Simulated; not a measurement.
```tsv
atom	x (Å)	y (Å)	z (Å)
Sn	0.9088	1.8948	-0.1618
H	0.3946	2.4291	1.3959
C	3.0164	1.5393	-0.5067
H	3.4470	1.0539	0.3890
H	3.5003	2.5184	-0.6856
H	3.1120	0.8896	-1.3961
C	-0.0771	2.8000	-1.8819
H	-1.1613	2.8555	-1.6730
H	0.1350	2.1691	-2.7642
H	0.3557	3.8121	-2.0029
O	0.1456	-0.0250	-0.3040
Si	-0.8116	-1.1686	0.4634
C	0.5377	-2.4129	1.1304
C	-1.7919	-2.1004	-0.8548
C	-1.8211	-0.4874	1.8809
H	-0.0640	-3.2353	1.5700
H	1.1357	-1.8871	1.8980
H	1.1608	-2.7650	0.2886
H	-1.1309	-2.4720	-1.6614
H	-2.3115	-2.9547	-0.3743
H	-2.5451	-1.4075	-1.2847
H	-1.1917	0.0222	2.6379
H	-2.5735	0.2389	1.5078
H	-2.3699	-1.3071	2.3895
```

Geometry: PBE-D4/def2-SVP; core potentials replace the inner electrons of Sn.

Computed with an electronic-structure code, UKS PBE0-D4/def2-TZVP.

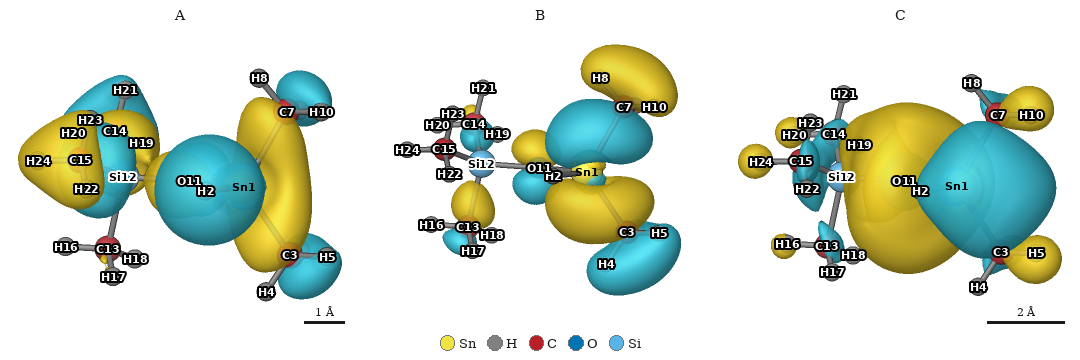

C₅H₁₆OSiSn (charge +1, doublet). Three frontier orbitals at ±0.06 Å⁻³ᐟ² (yellow and cyan are the two phases), in no order.

Order the three orbitals by energy and name them. All are α orbitals.

Answer. A is the HOMO−1 (α) (−12.49 eV). It lies mainly on H2 (about 20 %), Sn1 (about 15 %), O11 (about 15 %), C15 (about 10 %), C14 (about 10 %) and Si12 (about 10 %). B is the HOMO (α) (−12.05 eV). Its weight (Hirshfeld) is mainly on C7 (about 25 %), C3 (about 25 %) and Sn1 (about 25 %). C is the LUMO (α) (−4.13 eV). Its weight (Hirshfeld) is mainly on Sn1 (about 55 %), O11 (about 10 %) and Si12 (about 10 %).

What is the gap between the highest occupied and lowest empty α orbitals?

Answer. 7.92 eV between the orbital energies.

Cost: the PBE0-D4/def2-TZVP single point behind this (24 atoms in its input) took 39 s of wall time on one NVIDIA H100 GPU, with 2 threads of AMD EPYC 7R13. Command: `dft run in.yaml --threads 2 --pin off --events-out ev --progress --plain --max-ram 32768MiB --backend cuda --devices 0, --max-vram 18GiB`. The host and GPU were shared with other jobs. The program was a development build.
